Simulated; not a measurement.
# States layer by layer in Ta₂C(OH)₂ MXene under blue phosphorene

The density of states of Ta₂C(OH)₂ MXene under blue phosphorene, projected onto the atoms of each layer (PBE-D3(BJ), 18 × 18 k-points in the plane). Symbols along the top name the layers, the dashed line is the Fermi level. The brightest or darkest 1 % of values share one colour.

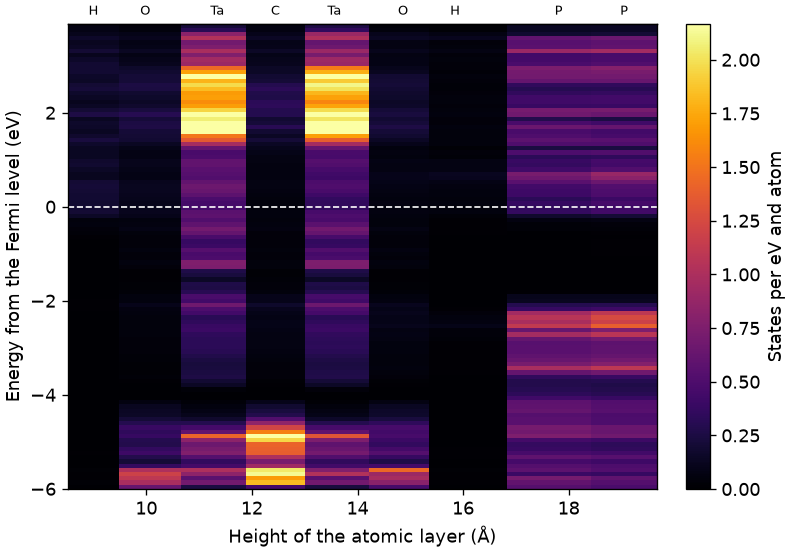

Within 1 eV of the Fermi level the Ta layer at 11.3 Å has the most states, 0.54 per eV and atom, and the H layer at 15.8 Å the fewest, 0.05. Only some of the empty bands were computed, so the map stops below the last of them and may lack states near its top. Spin–orbit coupling is left out. Both sheets share one cell in the plane, so at least one of them is strained.

The run (SCF, bands and DOS, PBE-D3(BJ), Ta2P2H2CO2, 9 atoms, k-mesh 18×18×1, cutoff 420 eV) took 46 s on 4 threads of Arm Neoverse V2, shared host.
